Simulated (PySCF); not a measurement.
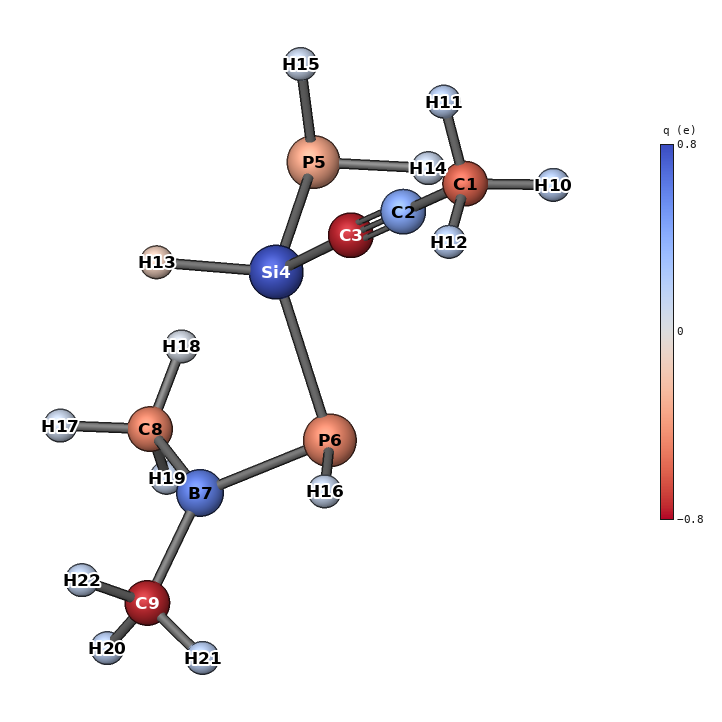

Atoms are coloured by their ESP-fitted charges. Computed geometry: PBE0-D3(BJ)/def2-SVP optimisation. No frequency run is at hand to confirm it as a minimum. Method: PBE0/pcSseg-1, gas phase (PySCF 2.14.0).

List the ESP-fitted charges.

```csv
atom,value (e)
C1,−0.58
C2,0.42
C3,−0.75
Si4,0.77
P5,−0.34
P6,−0.46
B7,0.60
C8,−0.46
C9,−0.75
H10,0.19
H11,0.18
H12,0.19
H13,−0.13
H14,0.11
H15,0.11
H16,0.12
H17,0.11
H18,0.05
H19,0.13
H20,0.18
H21,0.18
H22,0.15
```

Timing: the PBE0/pcSseg-1 NMR shielding run behind this (22 atoms in its input) took 54 s of wall time on one thread of Arm Neoverse V2, with a peak memory of 1.3 GiB. The host was shared with other jobs, which can slow a run.
